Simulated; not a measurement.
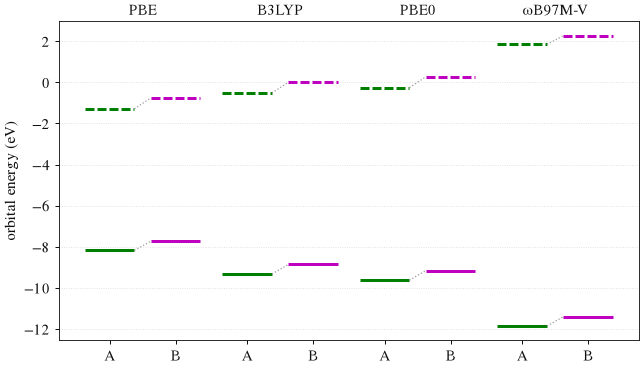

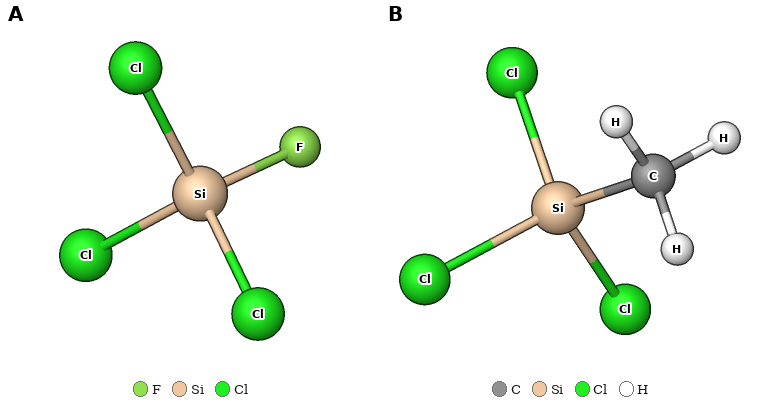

One change: A, SiCl₃F (SMILES F[Si](Cl)(Cl)Cl), becomes B, CH₃Cl₃Si (SMILES C[Si](Cl)(Cl)Cl). F on Si is replaced by CH₃. HOMO (solid) and LUMO (dashed) computed in def2-TZVPP at PBE0-D4/def2-TZVP geometries, both minima by their frequencies, gas phase. Empty levels above zero depend strongly on the basis.

What does the change do to HOMO and LUMO?

Answer. PBE: the HOMO rises by 0.45 eV, the LUMO rises by 0.53 eV, and the separation goes from 6.89 to 6.98 eV. B3LYP: the HOMO rises by 0.46 eV, the LUMO rises by 0.53 eV, and the separation goes from 8.80 to 8.87 eV. PBE0: the HOMO rises by 0.47 eV, the LUMO rises by 0.53 eV, and the separation goes from 9.37 to 9.43 eV. ωB97M-V: the HOMO rises by 0.45 eV, the LUMO rises by 0.43 eV, and the separation goes from 13.70 to 13.67 eV.

Do the functionals agree on the effect?

Answer. They agree on the direction for both levels; the HOMO shift lies between 0.45 and 0.47 eV and the LUMO shift between 0.43 and 0.53 eV, while the separations themselves differ by up to 6.8 eV between functionals.
